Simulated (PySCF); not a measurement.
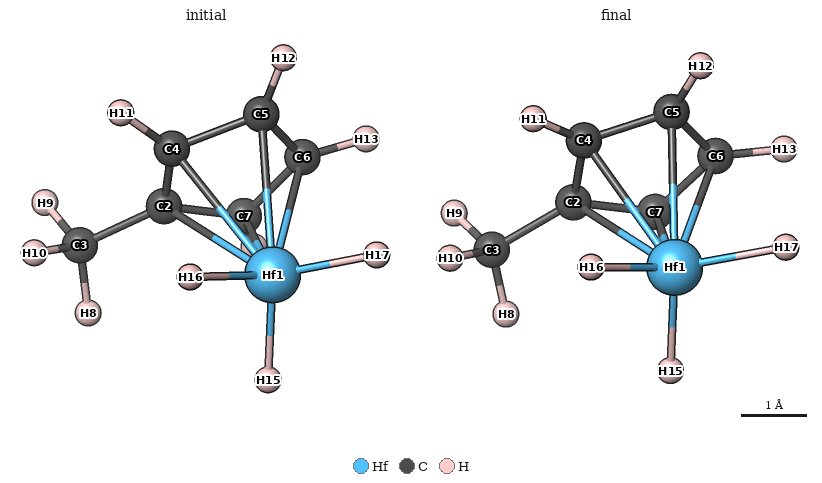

The structure of C$_{6}$H$_{10}$Hf before (left) and after (right) a relaxation, at one scale.

A ball-and-stick model, seen at a tilt.

The start comes from GFN2-xTB. Its atoms were then displaced at random by about 0.03 Å.

Computed with PBE0-D3(BJ)/def2-SVP geometry optimisation, gas phase (PySCF 2.14.0, density-fitted response routines). 

What changed between the two?

After 10 geometry steps the energy has fallen by 136.0 kJ/mol. The atom that moves furthest after the best rigid fit is an H atom (0.32 Å). Largest moves by element: H 0.32 Å, Hf 0.18 Å, C 0.13 Å. Among the contacts that change: C–C 1.296 → 1.421 Å, H–Hf 1.967 → 1.864 Å, C–Hf 2.587 → 2.485 Å, C–Hf 2.565 → 2.477 Å. Bond angles that change, for instance: Hf–C–H 130.6° → 117.4°, C–C–H 116.4° → 126.1°, Hf–C–H 128.2° → 119.1°.

Cost: the PBE0-D3(BJ)/def2-SVP geometry optimisation behind this (17 atoms in its input) took 7.1 min of wall time on one thread of Intel Xeon at 2.5 GHz, with a peak memory of 0.7 GiB. The host was shared with other jobs.
